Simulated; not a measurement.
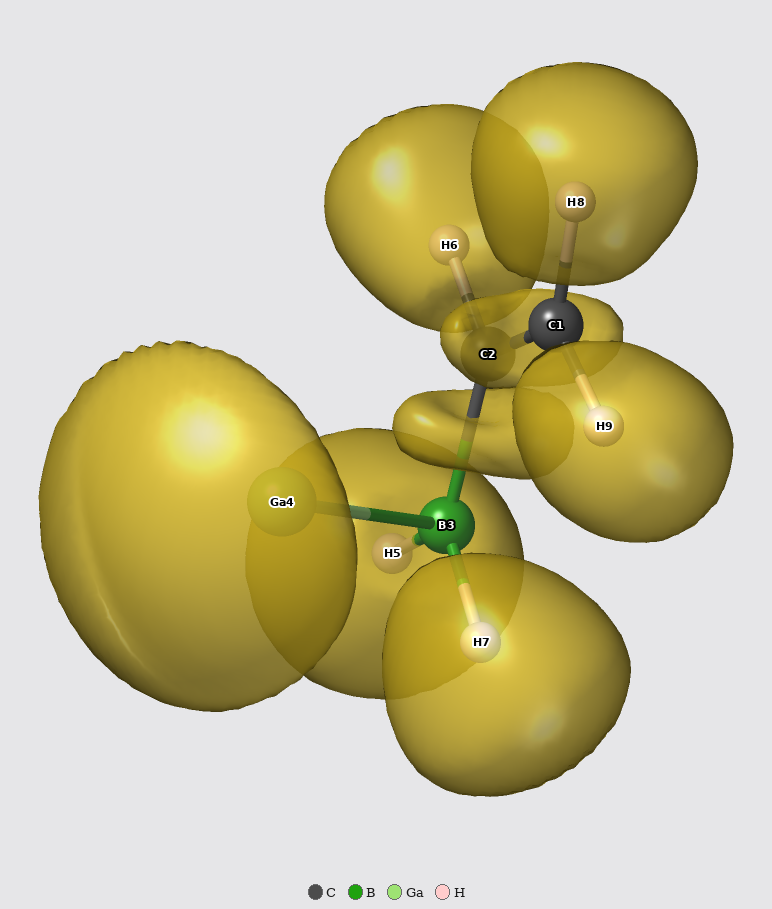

C₂H₅BGa (SMILES [CH2][CH][BH2]->[Ga]) (doublet). Isosurface of the electron localisation function at 0.8 (yellow), seen at an oblique angle. Only the valence region is drawn (cores and ρ < 0.01 e/Å³ removed).

Geometry: r2SCAN-D4/def2-SVP.

Theory: isolated molecule in a Gaussian basis; Kohn-Sham density functional theory, functional PBE0.

Input file:

```
crystal:
  periodic: [false, false, false]
  atoms:
    - {symbol: C, position_ang: [0.462957, 1.790987, -0.651333]}
    - {symbol: C, position_ang: [-0.568240, 0.954959, -0.269475]}
    - {symbol: B, position_ang: [-0.499990, -0.583683, -0.306540]}
    - {symbol: Ga, position_ang: [1.150235, -0.007307, 1.190427]}
    - {symbol: H, position_ang: [-1.404132, -1.329378, -0.020179]}
    - {symbol: H, position_ang: [-1.435056, 1.443312, 0.199903]}
    - {symbol: H, position_ang: [0.552663, -1.071579, -0.739937]}
    - {symbol: H, position_ang: [0.419704, 2.879798, -0.539288]}
    - {symbol: H, position_ang: [1.347629, 1.396863, -1.171309]}
basis:
  gaussian:
    orbitals: def2-TZVPD
magnetization:
  spin_polarized: true
  initial_magnetization: 1
hamiltonian:
  xc: pbe0
output: {forces: true, orbitals: {seedname: orbitals}}
```

Launched as:

```sh
dft run input.yaml --threads 2 --pin off --max-ram 4350MiB --events-out events.jsonl --progress --plain --runs-dir runs
```

**Where are the electrons localised?**

The ELF exceeds this value in one region between bonded B–C atoms (shared pairs), one region between bonded C–C atoms (shared pairs), five regions around hydrogen nuclei and one lobe on Ga, pointing away from the bonds (non-bonding electrons). Profiles from the grid: C–C (1.38 Å): the ELF peaks at about 0.95 between the atoms, as expected for localised, covalent bonding. C–B (1.54 Å): the ELF peaks at about 0.95 between the atoms: a shared electron pair.

Time and hardware: the run behind this (9 atoms in its input) took 9.9 s of wall time on 2 threads of Arm Neoverse V2. The host was shared, and the program was a development build.
